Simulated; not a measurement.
Geometry relaxation of Y32N31Br (charge +2) (part 1 of 2)

- system: Y32N31Br (defect cell, 64 atoms in the cell, total charge +2)
- method: DFT, PBEsol, PAW, plane waves

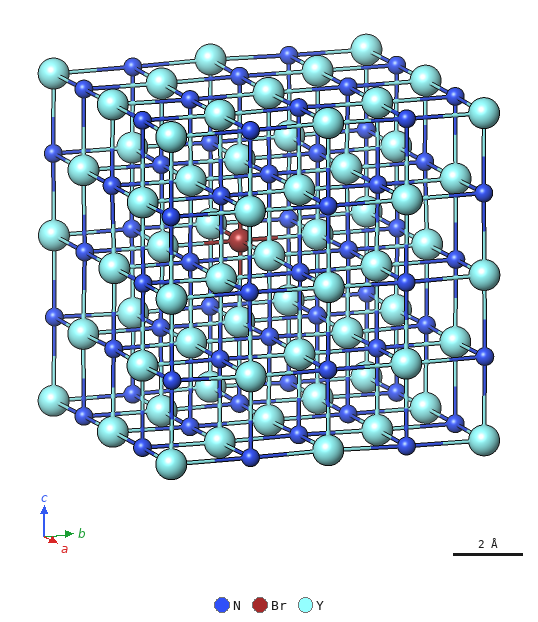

Figure 1. The input geometry (ball-and-stick view of the cell of the calculation, seen slightly off an axis).

The input
```yaml
crystal:
  lattice:
    - [9.712896, 0.000000, 0.000000]
    - [0.000000, 9.712896, 0.000000]
    - [0.000000, 0.000000, 9.712896]
  atoms:
    - { symbol: N, position: [0.249898, 0.001033, 0.998188] }
    - { symbol: N, position: [0.250549, 0.003588, 0.500250] }
    - { symbol: N, position: [0.246989, 0.499585, 0.000458] }
    - { symbol: N, position: [0.750358, 0.000154, 0.999723] }
    - { symbol: N, position: [0.751114, 0.001738, 0.501665] }
    - { symbol: N, position: [0.746992, 0.500662, 0.001571] }
    - { symbol: N, position: [0.753387, 0.502819, 0.499030] }
    - { symbol: N, position: [0.000104, 0.251460, 0.999012] }
    - { symbol: N, position: [0.001181, 0.247610, 0.504860] }
    - { symbol: N, position: [0.001333, 0.749850, 0.998460] }
    - { symbol: N, position: [0.000806, 0.748821, 0.498567] }
    - { symbol: N, position: [0.501147, 0.245848, 0.996993] }
    - { symbol: N, position: [0.497666, 0.248089, 0.499534] }
    - { symbol: N, position: [0.503120, 0.750346, 0.999839] }
    - { symbol: N, position: [0.499726, 0.752959, 0.500580] }
    - { symbol: N, position: [0.000901, 0.000420, 0.253204] }
    - { symbol: N, position: [0.001926, 0.996542, 0.753728] }
    - { symbol: N, position: [0.999300, 0.499010, 0.249163] }
    - { symbol: N, position: [0.997869, 0.500322, 0.749767] }
    - { symbol: N, position: [0.497755, 0.002926, 0.252188] }
    - { symbol: N, position: [0.501616, 0.996294, 0.752174] }
    - { symbol: N, position: [0.498671, 0.501507, 0.253037] }
    - { symbol: N, position: [0.495598, 0.501106, 0.750018] }
    - { symbol: N, position: [0.248224, 0.247003, 0.251086] }
    - { symbol: N, position: [0.250834, 0.248495, 0.749435] }
    - { symbol: N, position: [0.247600, 0.747108, 0.251844] }
    - { symbol: N, position: [0.247939, 0.748735, 0.747931] }
    - { symbol: N, position: [0.748205, 0.248689, 0.251521] }
    - { symbol: N, position: [0.751615, 0.251253, 0.750635] }
    - { symbol: N, position: [0.747974, 0.750917, 0.248753] }
    - { symbol: N, position: [0.754441, 0.751176, 0.749378] }
    - { symbol: Br, position: [0.247616, 0.502684, 0.498400] }
    - { symbol: Y, position: [0.003032, 0.997140, 0.997963] }
    - { symbol: Y, position: [0.997204, 0.000288, 0.501933] }
    - { symbol: Y, position: [0.002644, 0.498936, 0.004088] }
    - { symbol: Y, position: [0.999167, 0.502267, 0.501657] }
    - { symbol: Y, position: [0.499884, 0.999415, 0.999561] }
    - { symbol: Y, position: [0.499814, 0.004360, 0.498805] }
    - { symbol: Y, position: [0.501185, 0.496860, 0.998961] }
    - { symbol: Y, position: [0.500904, 0.499607, 0.501900] }
    - { symbol: Y, position: [0.252261, 0.248685, 0.997736] }
    - { symbol: Y, position: [0.250732, 0.252987, 0.498126] }
    - { symbol: Y, position: [0.252676, 0.747351, 0.000016] }
    - { symbol: Y, position: [0.249525, 0.748352, 0.499935] }
    - { symbol: Y, position: [0.750514, 0.247098, 0.998413] }
    - { symbol: Y, position: [0.750275, 0.251488, 0.496917] }
    - { symbol: Y, position: [0.749943, 0.751006, 0.998971] }
    - { symbol: Y, position: [0.747683, 0.749196, 0.499869] }
    - { symbol: Y, position: [0.251058, 0.998513, 0.250499] }
    - { symbol: Y, position: [0.251268, 0.999020, 0.750594] }
    - { symbol: Y, position: [0.250689, 0.497659, 0.250873] }
    - { symbol: Y, position: [0.249273, 0.499582, 0.746919] }
    - { symbol: Y, position: [0.752196, 0.999436, 0.250154] }
    - { symbol: Y, position: [0.749745, 0.001190, 0.748557] }
    - { symbol: Y, position: [0.749700, 0.502201, 0.248532] }
    - { symbol: Y, position: [0.751542, 0.500839, 0.751977] }
    - { symbol: Y, position: [0.001601, 0.251840, 0.247426] }
    - { symbol: Y, position: [0.000294, 0.249586, 0.752772] }
    - { symbol: Y, position: [0.001250, 0.749126, 0.250306] }
    - { symbol: Y, position: [0.002300, 0.750879, 0.752172] }
    - { symbol: Y, position: [0.498801, 0.250556, 0.253469] }
    - { symbol: Y, position: [0.500747, 0.248436, 0.749765] }
    - { symbol: Y, position: [0.500067, 0.749335, 0.247166] }
    - { symbol: Y, position: [0.499694, 0.746568, 0.749908] }
  symmetry: { detect: false }
kpoints:
  mp_grid: { grid: [1, 1, 1], shift: [0.25, 0.25, 0.25] }
hamiltonian:
  xc: pbesol
total_charge: 2
scf:
  occupations: { method: fermi_dirac, width: 0.01 }
relax:
  f_tol: 0.03
  max_steps: 80
  escape_saddle: false
  adjacent_minimum: "off"
output:
  forces: true
  eigenvalues: true
  populations: true
  charged_corrections: { epsilon: 20 }
```

Launch command:
```bash
dft run in.yaml --threads 8 --pin off --max-ram 15200MiB --runs-dir r --events-out ev --progress --plain
```

What the program printed
```
Pseudopotentials: kind: paw
Functional definition: PBEsol
  exchange = pbesol_x
  correlation = pbesol_c
Crystal: 64 atoms, lattice volume = 916.318 Å³
Basis set: ecut = 420 eV, 17845 PW (Γ), exchange–correlation on 144×144×144 points (8 copies of the dense FFT grid, shifted against one another)
Bands: 320, of which v1, the nominal top of the filled ones, is band 256 counted from 1 (255 counted from 0)
Symmetry: 1 space group operations
k-points: 1
Non-local potential: N, projectors of the file, l = 0: 2, l = 1: 2, l = 2: 1
Non-local potential: Br, projectors of the file, l = 0: 2, l = 1: 2, l = 2: 2
Non-local potential: Y, projectors of the file, l = 0: 3, l = 1: 2, l = 2: 2, l = 3: 1
PAW form: soft (Blöchl's): semilocal exchange-correlation on the pseudo side does not see the compensation charge
PAW frozen core: N, regenerated for the run's functional, and the local potential with it (the file was generated under x = pbe(κ = 0.804, μ = 0.2195149727645171), c = pbe(β = 0.06672455060314922))
PAW frozen core: Br, regenerated for the run's functional, and the local potential with it (the file was generated under x = pbe(κ = 0.804, μ = 0.2195149727645171), c = pbe(β = 0.06672455060314922))
PAW frozen core: Y, regenerated for the run's functional, and the local potential with it (the file was generated under x = pbe(κ = 0.804, μ = 0.2195149727645171), c = pbe(β = 0.06672455060314922))
PAW one-centre angular grid: N, 110 points (default); XC on 64 Gauss nodes
PAW one-centre angular grid: Br, 110 points (default); XC on 64 Gauss nodes
PAW one-centre angular grid: Y, 590 points (default); XC on 64 Gauss nodes
Initial density: superposition of atomic densities (neutral atoms scaled as one to the charged cell's electrons: chi_scale 0, normalization atom), corrected by the library's trained network
Initial wavefunctions: pseudopotential atomic-orbital guess
Functional: x = pbesol(κ = 0.804, μ = 0.12345679012345678), c = pbesol(β = 0.046)
SCF iter   1: F=—  HF=-136049.192808 eV  |F-HF|=—  |Δ(HF+E_count)|=         —  Δρ=1.34e-2  dr2=2.15e0  ethr=1.77e-3  ⟨swp⟩=6.0  Hψ=1052  notcnv=0  defer=52
preconditioner: auto → Resta (q_TF=auto, 2.476 Å⁻¹)  ε∞=3.8  [insulator: Δε(μ)=1.033 eV  Ē_g=15.521 eV  σ=0.010 eV  W_gap=1.00  n_scr=250 (ndim 8)  ℏωp=26.0 eV  f_vac=0.000  D(μ)=0.00/eV (n_scr^D=0)  ε∞_Penn≈3.8]
SCF iter   2: F=—  HF=-136048.788333 eV  |F-HF|=—  |Δ(HF+E_count)|=   4.04e-1  Δρ=4.12e-3  dr2=2.40e-1  ethr=4.20e-4  ⟨swp⟩=2.0  Hψ=498  notcnv=0  defer=58
SCF iter   3: F=—  HF=-136048.731388 eV  |F-HF|=—  |Δ(HF+E_count)|=   5.69e-2  Δρ=9.59e-4  dr2=1.03e-2  ethr=4.69e-5  ⟨swp⟩=2.0  Hψ=396  notcnv=0  defer=58
SCF iter   4: F=—  HF=-136048.730766 eV  |F-HF|=—  |Δ(HF+E_count)|=   6.21e-4  Δρ=2.22e-4  dr2=3.81e-4  ethr=2.01e-6  ⟨swp⟩=2.0  Hψ=524  notcnv=0  defer=58
SCF iter   5: F=—  HF=-136048.730725 eV  |F-HF|=—  |Δ(HF+E_count)|=   4.11e-5  Δρ=6.56e-5  dr2=5.21e-5  ethr=7.44e-8  ⟨swp⟩=2.0  Hψ=475  notcnv=0  defer=58
SCF iter   6: F=-136048.730718 eV  HF=-136048.730718 eV  |F-HF|=7.39e-8  |Δ(HF+E_count)|=   6.94e-6  Δρ=1.39e-5  dr2=1.45e-6  ethr=4.39e-9  ⟨swp⟩=16.0  Hψ=1692  notcnv=0
SCF 1 converged in 6 iterations: F = -136048.730718 eV  dr2 = 1.45e-6
  greatest PAW one-centre occupation: 0.993 electrons in one spin orbital (limit 2), on the Y atom at site 59 (counted from 0), in its partial waves of l = 0
relax step   1: F+E_penalty+E_count = -136048.73071829 eV  Δ(F+E_penalty+E_count) = +0.000e0 eV  max|allowed force component| = 7.367e0 eV/Å  Δτ_max = 0.0000 Å  (6 SCF iters, dr2 threshold 2.25e-5 eV, accepted)
Initial density: handed on by an earlier stage of this run
Initial wavefunctions: those handed on with the density
iter 1 solved again at ethr=5.87e-4 eV; its pass at ethr=3.10e-3 eV (dr2=3.01e0 eV) is discarded
SCF iter   1: F=—  HF=-136053.732776 eV  |F-HF|=—  |Δ(HF+E_count)|=         —  Δρ=1.20e-2  dr2=2.97e0  ethr=5.87e-4  ⟨swp⟩=1.0  Hψ=1039  notcnv=0  defer=58
preconditioner: auto → Resta (q_TF=auto, 2.476 Å⁻¹)  ε∞=3.8  [insulator: Δε(μ)=1.443 eV  Ē_g=15.605 eV  σ=0.010 eV  W_gap=1.00  n_scr=250 (ndim 8)  ℏωp=26.0 eV  f_vac=0.000  D(μ)=0.00/eV (n_scr^D=0)  ε∞_Penn≈3.8]
SCF iter   2: F=—  HF=-136053.148716 eV  |F-HF|=—  |Δ(HF+E_count)|=   5.84e-1  Δρ=4.31e-3  dr2=3.98e-1  ethr=5.81e-4  ⟨swp⟩=3.0  Hψ=398  notcnv=0  defer=58
SCF iter   3: F=—  HF=-136053.054008 eV  |F-HF|=—  |Δ(HF+E_count)|=   9.47e-2  Δρ=1.02e-3  dr2=9.64e-3  ethr=7.77e-5  ⟨swp⟩=3.0  Hψ=604  notcnv=0  defer=58
SCF iter   4: F=—  HF=-136053.051680 eV  |F-HF|=—  |Δ(HF+E_count)|=   2.33e-3  Δρ=1.69e-4  dr2=5.38e-4  ethr=1.88e-6  ⟨swp⟩=2.0  Hψ=524  notcnv=0  defer=58
SCF iter   5: F=—  HF=-136053.051521 eV  |F-HF|=—  |Δ(HF+E_count)|=   1.59e-4  Δρ=5.34e-5  dr2=2.16e-5  ethr=1.05e-7  ⟨swp⟩=3.0  Hψ=480  notcnv=0  defer=58
SCF iter   6: F=-136053.051518 eV  HF=-136053.051519 eV  |F-HF|=1.15e-6  |Δ(HF+E_count)|=   2.26e-6  Δρ=1.36e-5  dr2=1.74e-6  ethr=4.23e-9  ⟨swp⟩=21.0  Hψ=1542  notcnv=0
SCF 2 converged in 6 iterations: F = -136053.051518 eV  dr2 = 1.74e-6
  greatest PAW one-centre occupation: 0.993 electrons in one spin orbital (limit 2), on the Y atom at site 35 (counted from 0), in its partial waves of l = 0
relax step   2: F+E_penalty+E_count = -136053.05151764 eV  Δ(F+E_penalty+E_count) = -4.321e0 eV  max|allowed force component| = 9.481e-1 eV/Å  Δτ_max = 0.1950 Å  (6 SCF iters, dr2 threshold 1.00e-4 eV, accepted)
SCF iter   1: F=—  HF=-136053.595761 eV  |F-HF|=—  |Δ(HF+E_count)|=         —  Δρ=6.65e-3  dr2=7.63e-1  ethr=3.02e-3  ⟨swp⟩=3.0  Hψ=536  notcnv=0  defer=58
preconditioner: auto → Resta (q_TF=auto, 2.476 Å⁻¹)  ε∞=3.8  [insulator: Δε(μ)=1.433 eV  Ē_g=15.588 eV  σ=0.010 eV  W_gap=1.00  n_scr=250 (ndim 8)  ℏωp=26.0 eV  f_vac=0.000  D(μ)=0.00/eV (n_scr^D=0)  ε∞_Penn≈3.8]
SCF iter   2: F=—  HF=-136053.448552 eV  |F-HF|=—  |Δ(HF+E_count)|=   1.47e-1  Δρ=2.80e-3  dr2=1.02e-1  ethr=1.49e-4  ⟨swp⟩=2.0  Hψ=485  notcnv=0  defer=58
SCF iter   3: F=—  HF=-136053.423030 eV  |F-HF|=—  |Δ(HF+E_count)|=   2.55e-2  Δρ=5.73e-4  dr2=2.62e-3  ethr=1.98e-5  ⟨swp⟩=2.0  Hψ=380  notcnv=0  defer=58
SCF 3 converged in 6 iterations: F = -136053.424014 eV  dr2 = 4.30e-7
  greatest PAW one-centre occupation: 0.993 electrons in one spin orbital (limit 2), on the Y atom at site 39 (counted from 0), in its partial waves of l = 0
relax step   3: F+E_penalty+E_count = -136053.42401420 eV  Δ(F+E_penalty+E_count) = -3.725e-1 eV  max|allowed force component| = 3.264e-1 eV/Å  Δτ_max = 0.0812 Å  (6 SCF iters, dr2 threshold 5.62e-5 eV, accepted)
SCF iter   1: F=—  HF=-136053.477775 eV  |F-HF|=—  |Δ(HF+E_count)|=         —  Δρ=1.82e-3  dr2=5.66e-2  ethr=9.44e-5  ⟨swp⟩=2.0  Hψ=508  notcnv=0  defer=58
preconditioner: auto → Resta (q_TF=auto, 2.476 Å⁻¹)  ε∞=3.8  [insulator: Δε(μ)=1.439 eV  Ē_g=15.562 eV  σ=0.010 eV  W_gap=1.00  n_scr=250 (ndim 8)  ℏωp=26.0 eV  f_vac=0.000  D(μ)=0.00/eV (n_scr^D=0)  ε∞_Penn≈3.8]
SCF iter   2: F=—  HF=-136053.467388 eV  |F-HF|=—  |Δ(HF+E_count)|=   1.04e-2  Δρ=7.40e-4  dr2=6.89e-3  ethr=1.10e-5  ⟨swp⟩=2.0  Hψ=425  notcnv=0  defer=58
SCF iter   3: F=—  HF=-136053.465698 eV  |F-HF|=—  |Δ(HF+E_count)|=   1.69e-3  Δρ=1.51e-4  dr2=1.84e-4  ethr=1.35e-6  ⟨swp⟩=2.0  Hψ=374  notcnv=0  defer=58
SCF iter   4: F=—  HF=-136053.467172 eV  |F-HF|=—  |Δ(HF+E_count)|=   1.47e-3  Δρ=2.95e-5  dr2=6.44e-6  ethr=3.59e-8  ⟨swp⟩=2.0  Hψ=418  notcnv=0  defer=58
iter 5 did not close the SCF: its close was put off for the readings that it lacked (scf_convergence_deferred on its scf_iter line)
SCF iter   5: F=-136053.467171 eV  HF=-136053.467171 eV  |F-HF|=6.52e-8  |Δ(HF+E_count)|=   5.81e-7  Δρ=6.97e-6  dr2=3.47e-7  ethr=1.26e-9  ⟨swp⟩=2.0  Hψ=389  notcnv=0  defer=58
SCF iter   6: F=-136053.467171 eV  HF=-136053.467171 eV  |F-HF|=2.56e-9  |Δ(HF+E_count)|=   3.37e-8  Δρ=1.21e-6  dr2=1.12e-8  ethr=6.77e-11  ⟨swp⟩=12.0  Hψ=1348  notcnv=0
SCF 4 converged in 6 iterations: F = -136053.467171 eV  dr2 = 1.12e-8
relax step   4: F+E_penalty+E_count = -136053.46717114 eV  Δ(F+E_penalty+E_count) = -4.316e-2 eV  max|allowed force component| = 4.344e-2 eV/Å  Δτ_max = 0.0215 Å  (6 SCF iters, dr2 threshold 6.66e-6 eV, accepted)
SCF iter   1: F=—  HF=-136053.466578 eV  |F-HF|=—  |Δ(HF+E_count)|=         —  Δρ=3.16e-4  dr2=8.47e-4  ethr=7.07e-6  ⟨swp⟩=2.0  Hψ=495  notcnv=0  defer=58
preconditioner: auto → Resta (q_TF=auto, 2.476 Å⁻¹)  ε∞=3.8  [insulator: Δε(μ)=1.440 eV  Ē_g=15.565 eV  σ=0.010 eV  W_gap=1.00  n_scr=250 (ndim 8)  ℏωp=26.0 eV  f_vac=0.000  D(μ)=0.00/eV (n_scr^D=0)  ε∞_Penn≈3.8]
SCF iter   2: F=—  HF=-136053.466491 eV  |F-HF|=—  |Δ(HF+E_count)|=   8.77e-5  Δρ=1.49e-4  dr2=1.67e-4  ethr=1.65e-7  ⟨swp⟩=2.0  Hψ=477  notcnv=0  defer=58
SCF iter   3: F=—  HF=-136053.466441 eV  |F-HF|=—  |Δ(HF+E_count)|=   4.91e-5  Δρ=2.66e-5  dr2=5.26e-6  ethr=3.26e-8  ⟨swp⟩=2.0  Hψ=486  notcnv=0  defer=58
SCF iter   4: F=—  HF=-136053.467950 eV  |F-HF|=—  |Δ(HF+E_count)|=   1.51e-3  Δρ=4.84e-6  dr2=1.26e-7  ethr=1.03e-9  ⟨swp⟩=2.0  Hψ=486  notcnv=0  defer=58
iter 5 did not close the SCF: its close was put off for the readings that it lacked (scf_convergence_deferred on its scf_iter line)
SCF iter   5: F=-136053.467950 eV  HF=-136053.467950 eV  |F-HF|=1.14e-9  |Δ(HF+E_count)|=   3.09e-8  Δρ=1.12e-6  dr2=6.85e-9  ethr=2.47e-11  ⟨swp⟩=3.0  Hψ=412  notcnv=0  defer=58
SCF iter   6: F=-136053.467950 eV  HF=-136053.467950 eV  |F-HF|=2.04e-10  |Δ(HF+E_count)|=   2.94e-9  Δρ=2.35e-7  dr2=4.45e-10  ethr=1.34e-12  ⟨swp⟩=8.0  Hψ=1109  notcnv=0
SCF 5 converged in 6 iterations: F = -136053.467950 eV  dr2 = 4.45e-10
  greatest PAW one-centre occupation: 0.993 electrons in one spin orbital (limit 2), on the Y atom at site 43 (counted from 0), in its partial waves of l = 0
relax step   5: F+E_penalty+E_count = -136053.46794991 eV  Δ(F+E_penalty+E_count) = -7.788e-4 eV  max|allowed force component| = 1.254e-2 eV/Å  Δτ_max = 0.0077 Å  (6 SCF iters, accepted)
```

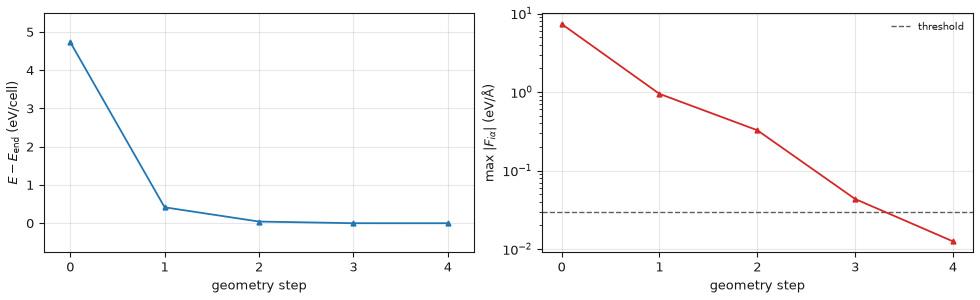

Figure 2. Progress of the relaxation, step by step (the first geometry is step 0 here and step 1 in the log).

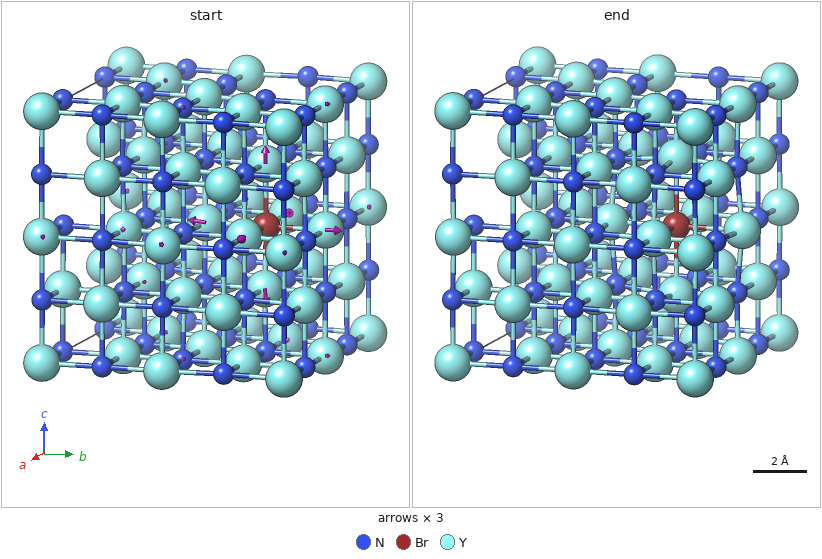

Figure 3. Before (left) and after (right) the relaxation, at one scale (ball-and-stick view of the cell of the calculation (origin shifted), seen slightly off an axis). The pink arrows give the displacements, magnified 3 times. The largest moves, 0.25 Å, are those of Y42 and Y52. Largest moves by element: Y 0.25 Å, N 0.05 Å, Br 0.04 Å. The cell doesn't change. Among the contacts that change: N2–Y44 2.479 → 2.212 Å, Br32–Y44 2.386 → 2.644 Å, N3–Y52 2.463 → 2.212 Å, N7–Y40 2.453 → 2.212 Å. Among the angles that change: Y42–N25–Y52 88.4° → 100.2°, Y36–N19–Y52 89.1° → 100.2°, Y44–N27–Y52 89.7° → 100.3°. The energy falls by 4.737 eV per cell of the calculation in 4 geometry steps. The largest force component goes from 7.4 to 0.013 eV/Å. (Atoms are counted from 1 in the order of the input.)

```
SCF converged after 6 iterations
Free energy (F): -136053.467950 eV
Harris-Foulkes:  -136053.467950 eV  (|F-HF|=2.04e-10)
Internal energy: -136053.467950 eV  (E = F + TS)
E sigma→0 (E₀):  -136053.467950 eV
Fermi energy:    12.537825 eV
--- Per-component energies (eV) ---
  E_band       = -1408.910467
  E_kinetic    = 13993.859449
  E_local      = -18975.147234  (includes V_loc(G=0)·N_el)
  E_nonlocal   = 3115.926757
  E_hartree    = 5840.522108
  E_xc         = -7666.993738
  E_vxc        = -8888.714427  (∫ρ·V_xc dr)
  E_paw        = -94734.711498  (= ΣΔE_a)
  E_vpaw       = -2335.882806  (= ΣTr[D̂ρ^β])
  E_aug_tail   = 0.002905  (compensation charges beyond the density's cutoff)
  E_ewald      = -37632.650760
  E_core_change = 5.724062  (= ΣΔE_core)
  E_smearing   = -0.000000  (= −TS)
  E_closure    = 0.000000  (closes the sum)
  E_deformation_potential = 45.061861  (in the stress; not in F)
  Σ components = -136053.467950   (vs F -136053.467950, Δ=0.00e0)
```

A run of the PBEsol relaxation behind this (64 atoms in its input) took 4.4 s of wall time on one NVIDIA GB200 GPU, with 8 threads of Arm Neoverse V2. The host was shared, and the program was a development build.
